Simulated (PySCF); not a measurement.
CH$_{14}$FPSi$_{5}$

```yaml
atoms:
  - { symbol: F, position_ang: [0.8047, 1.5822, 0.3568] }
  - { symbol: Si, position_ang: [-0.1078, 0.2532, 0.2100] }
  - { symbol: C, position_ang: [0.8106, -0.9404, -0.9248] }
  - { symbol: Si, position_ang: [2.5155, -1.4979, -0.2734] }
  - { symbol: Si, position_ang: [4.0308, 0.2323, -0.0743] }
  - { symbol: P, position_ang: [-2.0313, 0.8926, -0.6985] }
  - { symbol: Si, position_ang: [-2.8154, 2.2524, 0.8823] }
  - { symbol: Si, position_ang: [-3.2143, -0.9623, -0.3782] }
  - { symbol: H, position_ang: [-0.1906, -0.1969, 1.5984] }
  - { symbol: H, position_ang: [0.1863, -1.8164, -1.0988] }
  - { symbol: H, position_ang: [0.9387, -0.4652, -1.8984] }
  - { symbol: H, position_ang: [2.2533, -2.1996, 0.9939] }
  - { symbol: H, position_ang: [2.9581, -2.5520, -1.2044] }
  - { symbol: H, position_ang: [4.2291, 0.9608, -1.3317] }
  - { symbol: H, position_ang: [3.6744, 1.2143, 0.9493] }
  - { symbol: H, position_ang: [5.3511, -0.2940, 0.2960] }
  - { symbol: H, position_ang: [-2.7656, 1.6517, 2.2199] }
  - { symbol: H, position_ang: [-2.0056, 3.4659, 0.8492] }
  - { symbol: H, position_ang: [-4.2062, 2.5316, 0.5271] }
  - { symbol: H, position_ang: [-3.1259, -1.4810, 0.9910] }
  - { symbol: H, position_ang: [-4.6041, -0.6405, -0.6914] }
  - { symbol: H, position_ang: [-2.6962, -1.9715, -1.3009] }
```

Geometry: GFN2-xTB.

Level of theory: PySCF 2.14.0, PBE0/pcSseg-1, SCF density, gas phase, non-relativistic.

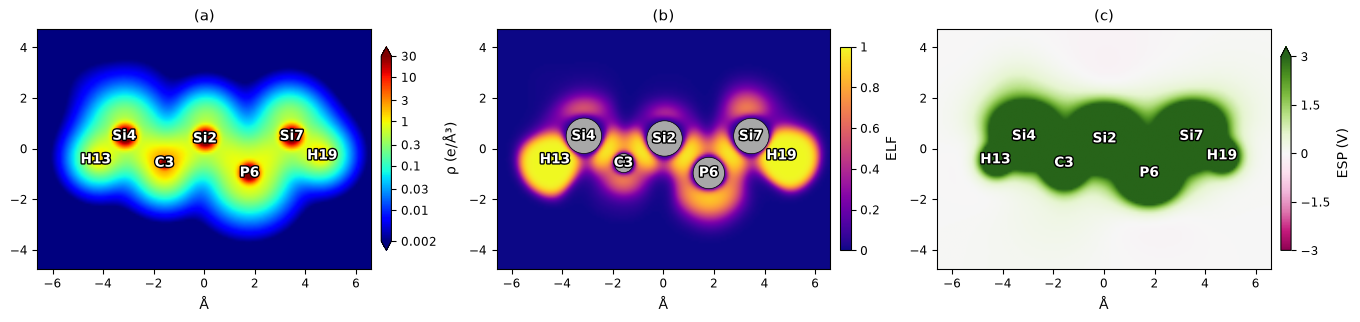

Figure 1. (a) total electron density; (b) ELF; (c) molecular electrostatic potential on the plane of atoms Si2, C3 and Si4. Grey discs cover the atomic cores in the ELF map.

What does the map show?

- The section cuts through Si, C, P and H sites.
- C–Si (1.89 Å): ρ at the midpoint is about 0.94 e/Å³; the ELF peaks at about 0.95 between the atoms: a covalent bond.
- Si–P (2.22 Å): the density is about 0.76 e/Å³ at the midpoint; the ELF peaks at about 0.95 between the atoms; a shared electron pair.
- Si–H (1.47 Å): the density is about 0.79 e/Å³ at the midpoint; the ELF climbs to about 1 towards the hydrogen, as it does in any bond to H.
- The potential has no marked negative region in this plane.

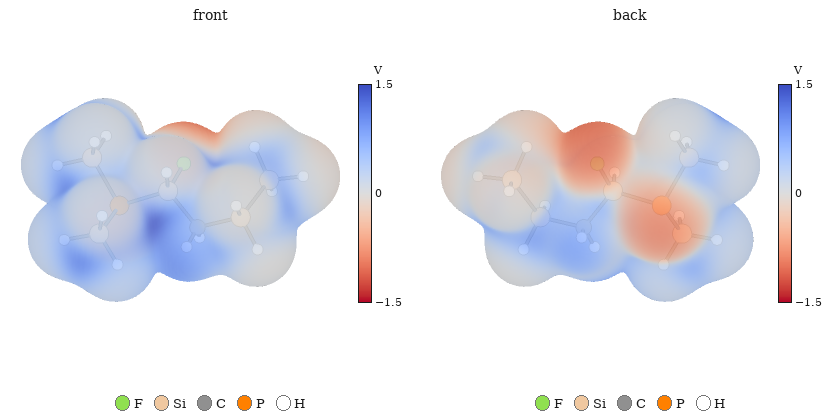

Figure 2. The electrostatic potential painted on the density surface at 0.001 e/bohr³, seen from the front and from behind; red is negative and blue positive.

Which sites attract a positive test charge, and which a negative one?

A positive charge is drawn to the negative regions and a negative charge to the positive ones. The most negative region (about −1.0 V, or −23 kcal/mol for a unit charge) lies over F1, the most positive (about +1.0 V, or +23 kcal/mol for a unit charge) over Si2, Si8 and H10.

Time and hardware: the PBE0/pcSseg-1 NMR shielding run behind this (22 atoms in its input) took 2.4 min (wall time) on one thread of Arm Neoverse N1, with a peak memory of 1.2 GiB. The host was shared with other jobs, which can slow a run.
